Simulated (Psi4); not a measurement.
Run report: P2, geometry relaxation (part 1 of 2)

System: P2 (diphosphorus), SMILES P#P.
Method: r2SCAN-3c/def2-mTZVPP, RKS (Psi4 1.11).

The geometry comes from this level: UFF from SMILES.

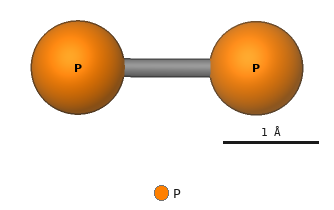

**Figure 1.** The starting structure (ball-and-stick view, seen on its broad side). Bond lengths as drawn: P–P 1.88 Å.

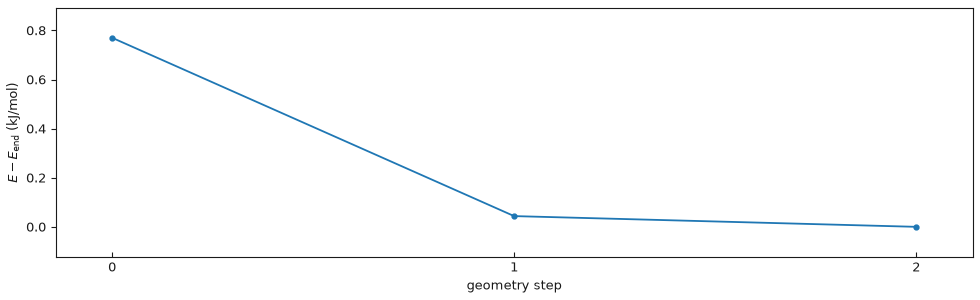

**Figure 2.** Progress of the relaxation, step by step (steps are counted from 0). The largest moves after the best rigid fit, 0.010 Å, are those of P1 and P2. Distances before and after: P1–P2 1.880 → 1.900 Å. The energy falls by 0.77 kJ/mol in 2 geometry steps. Largest force component: 0.8 eV/Å at the start, 0.009 eV/Å at the end. (Atoms are counted from 1 in the order of the input.)

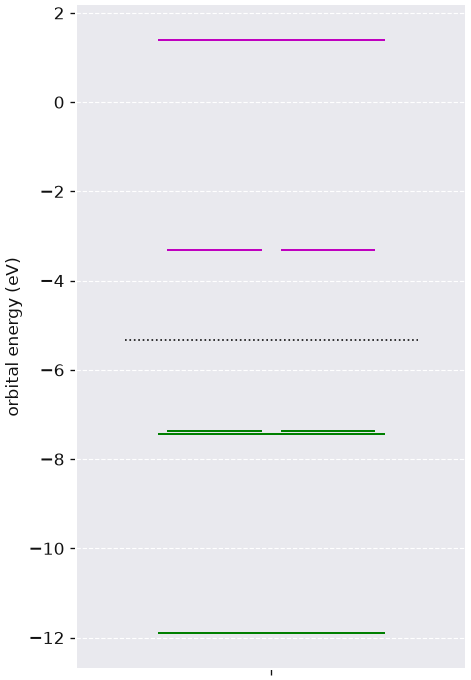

**Figure 3.** Orbital energies near the frontier; the dotted line parts filled from empty levels, and levels within 0.02 eV of each other stand side by side. Highest filled −7.36 eV, lowest empty −3.32 eV, 4.04 eV apart.

The input and output of the run follow.

Input (p2.py)
```python
import psi4
from rdkit import Chem
from rdkit.Chem import AllChem

psi4.set_memory(1600000000)
psi4.set_num_threads(1)
psi4.core.set_output_file('output.dat', False)

rd = Chem.AddHs(Chem.MolFromSmiles('P#P'))
AllChem.EmbedMolecule(rd, randomSeed=508)
AllChem.UFFOptimizeMolecule(rd, maxIters=2000)
atoms = '\n'.join(Chem.MolToXYZBlock(rd).splitlines()[2:])
mol = psi4.geometry('0 1\n' + atoms + '')

psi4.set_options(dict(geom_maxiter=60))

result, w = psi4.optimize('r2scan-3c', return_wfn=True)
print(f'total energy {result:.8f} hartree = {result * 27.211386:.5f} eV')
mol.save_xyz_file('final.xyz', False)
for k, v in sorted(psi4.core.scalar_variables().items()):
    print(f'{k:45s} {v:18.10f}')
```

Launched with:
```bash
python p2.py
```

What the program printed
```
gradient() will perform analytic gradient computation.

   => Loading Basis Set <=

    Name: DEF2-MTZVPP
    Role: ORBITAL
    Keyword: BASIS

   => R2SCAN3C: Empirical Dispersion <=

        a1 =       0.420000
        a2 =       5.650000
       alp =      16.000000
        s6 =       1.000000
        s8 =       0.000000
        s9 =       2.000000
        ga =       2.000000
        gc =       1.000000
        wf =       6.000000

         ---------------------------------------------------------
                                   SCF
                              RKS Reference
                        1 Threads,   1525 MiB Core
         ---------------------------------------------------------

  ==> Geometry <==

    Molecular point group: d2h
    Full point group: D_inf_h

    Geometry (in Angstrom), charge = 0, multiplicity = 1:

       Center              X                  Y                   Z               Mass
    ------------   -----------------  -----------------  -----------------  -----------------
         P            0.939885000000     0.000000000000     0.000000000000    30.973761998420
         P           -0.939885000000    -0.000000000000     0.000000000000    30.973761998420

  Running in d2h symmetry.

  Rotational constants: A = ************  B =      0.30805  C =      0.30805 [cm^-1]
  Rotational constants: A = ************  B =   9235.14693  C =   9235.14693 [MHz]
  Nuclear repulsion =   63.340127994781291

  Charge       = 0
  Multiplicity = 1
  Electrons    = 30
  Nalpha       = 15
  Nbeta        = 15

  ==> Algorithm <==

  SCF Algorithm Type is DF.
  DIIS enabled.
  MOM disabled.
  Fractional occupation disabled.
  Guess Type is SAD.
  Energy threshold   = 1.00e-08
  Density threshold  = 1.00e-08
  Integral threshold = 1.00e-12

  ==> Primary Basis <==

  Basis Set: DEF2-MTZVPP
    Blend: DEF2-MTZVPP
    Number of shells: 22
    Number of basis functions: 54
    Number of Cartesian functions: 58
    Spherical Harmonics?: true
    Max angular momentum: 2

  ==> DFT Potential <==

   => LibXC <=

    Version 7.1.2

   => Composite Functional: R2SCAN3C <=

    Deriv               =              1
    GGA                 =           TRUE
    Meta                =           TRUE

    Exchange Hybrid     =          FALSE
    MP2 Hybrid          =          FALSE

   => Exchange Functionals <=

    1.0000   XC_MGGA_X_R2SCAN

   => Correlation Functionals <=

    1.0000   XC_MGGA_C_R2SCAN

   => LibXC Density Thresholds  <==

    XC_MGGA_C_R2SCAN:  1.00E-15
    XC_MGGA_X_R2SCAN:  1.00E-11

   => Molecular Quadrature <=

    Radial Scheme          =       TREUTLER
    Pruning Scheme         =           NONE
    Nuclear Scheme         =       TREUTLER

    Blocking Scheme        =         OCTREE
    BS radius alpha        =              1
    Pruning alpha          =              1
    Radial Points          =             75
    Spherical Points       =            302
    Total Points           =          41852
    Total Blocks           =            394
    Max Points             =            253
    Max Functions          =             53
    Weights Tolerance      =       1.00E-15

   => Loading Basis Set <=

    Name: (DEF2-MTZVPP AUX)
    Role: JKFIT
    Keyword: DF_BASIS_SCF

  ==> Integral Setup <==

  DFHelper Memory: AOs need 0.007 GiB; user supplied 0.970 GiB.
  SCF_SUBTYPE=INCORE selected. In-core MEM_DF algorithm will be used.
  Using in-core AOs.

  ==> MemDFJK: Density-Fitted J/K Matrices <==

    J tasked:                   Yes
    K tasked:                    No
    wK tasked:                   No
    Memory [MiB]:               993
    Algorithm:                 Core
    Schwarz Cutoff:           1E-12
    Mask sparsity (%):       0.2743
    Fitting Condition:        1E-10

   => Auxiliary Basis Set <=

  Basis Set: (DEF2-MTZVPP AUX)
    Blend: DEF2-UNIVERSAL-JKFIT
    Number of shells: 76
    Number of basis functions: 256
    Number of Cartesian functions: 310
    Spherical Harmonics?: true
    Max angular momentum: 4

  Cached 100.0% of DFT collocation blocks in 0.147 [GiB].

  Minimum eigenvalue in the overlap matrix is 4.8128374279E-03.
  Reciprocal condition number of the overlap matrix is 1.3231519953E-03.
    Using symmetric orthogonalization.

  ==> Pre-Iterations <==

  SCF Guess: Superposition of Atomic Densities via on-the-fly atomic UHF (no occupation information).

   -------------------------
    Irrep   Nso     Nmo
   -------------------------
     Ag        13      13
     B1g        6       6
     B2g        6       6
     B3g        2       2
     Au         2       2
     B1u        6       6
     B2u        6       6
     B3u       13      13
   -------------------------
    Total      54      54
   -------------------------

  ==> Iterations <==

                           Total Energy        Delta E     RMS |[F,P]|

   @DF-RKS iter SAD:  -682.36337336621989   -6.82363e+02   0.00000e+00
   @DF-RKS iter   1:  -682.56862412997157   -2.05251e-01   1.76108e-02 DIIS/ADIIS
   @DF-RKS iter   2:  -682.57927607757176   -1.06519e-02   1.46576e-02 DIIS/ADIIS
   @DF-RKS iter   3:  -682.64611418793538   -6.68381e-02   1.54020e-03 DIIS/ADIIS
   @DF-RKS iter   4:  -682.64699820667227   -8.84019e-04   1.29477e-04 DIIS/ADIIS
   @DF-RKS iter   5:  -682.64700333340329   -5.12673e-06   1.53993e-05 DIIS
   @DF-RKS iter   6:  -682.64700340731156   -7.39083e-08   5.63876e-07 DIIS
   @DF-RKS iter   7:  -682.64700340747356   -1.62004e-10   6.96914e-08 DIIS
   @DF-RKS iter   8:  -682.64700340747470   -1.13687e-12   6.19590e-09 DIIS
  Energy and wave function converged.

  ==> Post-Iterations <==

   Electrons on quadrature grid:
      Ntotal   =   30.0000002060 ; deviation = 2.060e-07

    Orbital Energies [Eh]
    ---------------------

    Doubly Occupied:

       1B3u  -76.802093     1Ag   -76.802071     2Ag    -6.496036
       2B3u   -6.495552     1B1u   -4.640863     1B2u   -4.640863
       1B2g   -4.640636     1B1g   -4.640636     3Ag    -4.637752
       3B3u   -4.635246     4Ag    -0.653319     4B3u   -0.435347
       5Ag    -0.273208     2B2u   -0.272350     2B1u   -0.272350

    Virtual:

       2B2g   -0.119604     2B1g   -0.119604     5B3u    0.055692
       6Ag     0.142214     3B2u    0.182735     3B1u    0.182735
       7Ag     0.193026     1B3g    0.193032     6B3u    0.235709
       8Ag     0.269143     4B2u    0.280222     4B1u    0.280222
       3B1g    0.315239     3B2g    0.315239     7B3u    0.350619
       1Au     0.350624     8B3u    0.563872     4B2g    0.577297
       4B1g    0.577297     9Ag     0.586497     9B3u    0.811107
      10Ag     1.096459     5B2u    1.144774     5B1u    1.144774
      11Ag     1.162177     2B3g    1.162198    10B3u    1.230623
       2Au     1.230647     5B1g    1.346323     5B2g    1.346323
      11B3u    1.494598     6B1u    1.539013     6B2u    1.539013
       6B2g    1.613289     6B1g    1.613289    12Ag     1.690944
      12B3u    1.927880    13Ag    12.681281    13B3u   13.571432

    Final Occupation by Irrep:
             Ag   B1g   B2g   B3g    Au   B1u   B2u   B3u
    DOCC [     5,    1,    1,    0,    0,    2,    2,    4 ]
    NA   [     5,    1,    1,    0,    0,    2,    2,    4 ]
    NB   [     5,    1,    1,    0,    0,    2,    2,    4 ]

  @DF-RKS Final Energy:  -682.64700340747470

   => Energetics <=

    Nuclear Repulsion Energy =             63.3401279947812910
    One-Electron Energy =               -1069.8627967604456899
    Two-Electron Energy =                 370.2333083935311606
    DFT Exchange-Correlation Energy =     -46.3581683159823612
    Empirical Dispersion Energy =           0.0005252806409409
    VV10 Nonlocal Energy =                  0.0000000000000000
    Total Energy =                       -682.6470034074746991

Computation Completed

Properties will be evaluated at   0.000000,   0.000000,   0.000000 [a0]

Properties computed using the SCF density matrix

 Multipole Moments:

 ------------------------------------------------------------------------------------
     Multipole            Electronic (a.u.)      Nuclear  (a.u.)        Total (a.u.)
 ------------------------------------------------------------------------------------

 L = 1.  Multiply by 2.5417464519 to convert [e a0] to [Debye]
 Dipole X            :          0.0000000            0.0000000            0.0000000
 Dipole Y            :          0.0000000            0.0000000            0.0000000
 Dipole Z            :          0.0000000            0.0000000            0.0000000
 Magnitude           :                                                    0.0000000

 ------------------------------------------------------------------------------------

	total time  =          4 seconds =       0.07 minutes

         ------------------------------------------------------------
                                   SCF GRAD
         ------------------------------------------------------------

  ==> Geometry <==

    Molecular point group: d2h
    Full point group: D_inf_h

    Geometry (in Angstrom), charge = 0, multiplicity = 1:

       Center              X                  Y                   Z               Mass
    ------------   -----------------  -----------------  -----------------  -----------------
         P            0.939885000000     0.000000000000     0.000000000000    30.973761998420
         P           -0.939885000000    -0.000000000000     0.000000000000    30.973761998420

  Nuclear repulsion =   63.340127994781291

  ==> Basis Set <==

  Basis Set: DEF2-MTZVPP
    Blend: DEF2-MTZVPP
    Number of shells: 22
    Number of basis functions: 54
    Number of Cartesian functions: 58
    Spherical Harmonics?: true
    Max angular momentum: 2

  ==> DFJKGrad: Density-Fitted SCF Gradients <==

    Gradient:                    1
    J tasked:                  Yes
    K tasked:                   No
    wK tasked:                  No
    Integrals threads:           1
    Memory [MiB]:             1144
    Schwarz Cutoff:          1E-12
    Fitting Condition:       1E-10

   => Auxiliary Basis Set <=

  Basis Set: (DEF2-MTZVPP AUX)
    Blend: DEF2-UNIVERSAL-JKFIT
    Number of shells: 76
    Number of basis functions: 256
    Number of Cartesian functions: 310
    Spherical Harmonics?: true
    Max angular momentum: 4

   => Molecular Quadrature <=

    Radial Scheme          =       TREUTLER
    Pruning Scheme         =           NONE
    Nuclear Scheme         =       TREUTLER

    Blocking Scheme        =         OCTREE
    BS radius alpha        =              1
    Pruning alpha          =              1
    Radial Points          =             75
    Spherical Points       =            302
    Total Points           =          41852
    Total Blocks           =            394
    Max Points             =            253
    Max Functions          =             53
    Weights Tolerance      =       1.00E-15

  -Total Gradient:
     Atom            X                  Y                   Z
    ------   -----------------  -----------------  -----------------
       1       -0.015577474288    -0.000000000000     0.000000000000
       2        0.015577474288     0.000000000000     0.000000000000

	total time  =          1 seconds =       0.02 minutes

    			-----------------------------------------

    			 OPTKING 3.0: for geometry optimizations

    			        with contributions from

    			-----------------------------------------

	                            ===> Fragment 1 <==

	 Z (Atomic Numbers)          Masses                          Geom
	      15.000000            30.973762          1.77612524  0.00000000  0.00000000
	      15.000000            30.973762         -1.77612524 -0.00000000  0.00000000

	 - Coordinate -           - BOHR/RAD -       - ANG/DEG -
	 R(1,2)           =         3.552250           1.879770

	        --- Internal Coordinate Step in ANG or DEG, aJ/ANG or AJ/DEG ---
	-------------------------------------------------------------------------------
	           Coordinate      Previous         Force          Change          New
	           ----------      --------        ------          ------        ------
	               R(1,2)       1.87977        0.12834        0.01553       1.89530
	-------------------------------------------------------------------------------

	                                 ==> Convergence Check <==

	Measures of convergence in internal coordinates in au.

	Criteria marked as inactive (o), active & met (*), and active & unmet ( ).

	----------------------------------------------------------------------------------------------~
	   Step    Total Energy     Delta E     Max Force     RMS Force      Max Disp      RMS Disp   ~
	----------------------------------------------------------------------------------------------~
	  Convergence Criteria     1.00e-06 *    3.00e-04 *             o    1.20e-03 *             o~
	----------------------------------------------------------------------------------------------~
	     1    -682.64700341   -6.83e+02      1.56e-02      1.56e-02 o    2.93e-02      2.93e-02 o  ~
	----------------------------------------------------------------------------------------------

Next Geometry in Ang
	Fragment 1 (Ang)

	    P   0.9476504465   0.0000000000   0.0000000000
	    P  -0.9476504465  -0.0000000000   0.0000000000

    Structure for next step:
    Molecular point group: d2h
    Full point group: D_inf_h

    Geometry (in Angstrom), charge = 0, multiplicity = 1:

    P            0.947650446465     0.000000000000     0.000000000000
    P           -0.947650446465    -0.000000000000     0.000000000000

gradient() will perform analytic gradient computation.

  ==> Geometry <==

    Molecular point group: d2h
    Full point group: D_inf_h

    Geometry (in Angstrom), charge = 0, multiplicity = 1:

       Center              X                  Y                   Z               Mass
    ------------   -----------------  -----------------  -----------------  -----------------
         P            0.947650446465     0.000000000000     0.000000000000    30.973761998420
         P           -0.947650446465    -0.000000000000     0.000000000000    30.973761998420

  Running in d2h symmetry.

  Rotational constants: A = ************  B =      0.30302  C =      0.30302 [cm^-1]
  Rotational constants: A = ************  B =   9084.41370  C =   9084.41370 [MHz]
  Nuclear repulsion =   62.821092336784076

  Charge       = 0
  Multiplicity = 1
  Electrons    = 30
  Nalpha       = 15
  Nbeta        = 15

  ==> Algorithm <==

  SCF Algorithm Type is DF.
  DIIS enabled.
  MOM disabled.
  Fractional occupation disabled.
  Guess Type is READ.
  Energy threshold   = 1.00e-08
  Density threshold  = 1.00e-08
  Integral threshold = 1.00e-12

   => Molecular Quadrature <=

    Radial Scheme          =       TREUTLER
    Pruning Scheme         =           NONE
    Nuclear Scheme         =       TREUTLER

    Blocking Scheme        =         OCTREE
    BS radius alpha        =              1
    Pruning alpha          =              1
    Radial Points          =             75
    Spherical Points       =            302
    Total Points           =          41852
    Total Blocks           =            396
    Max Points             =            253
    Max Functions          =             53
    Weights Tolerance      =       1.00E-15
```

The Psi4 run behind this (2 atoms in its input) took 12 s of wall time on one thread of Intel Xeon Platinum 8259CL (Skylake/Cascade Lake). The host was shared, so the time is rough.
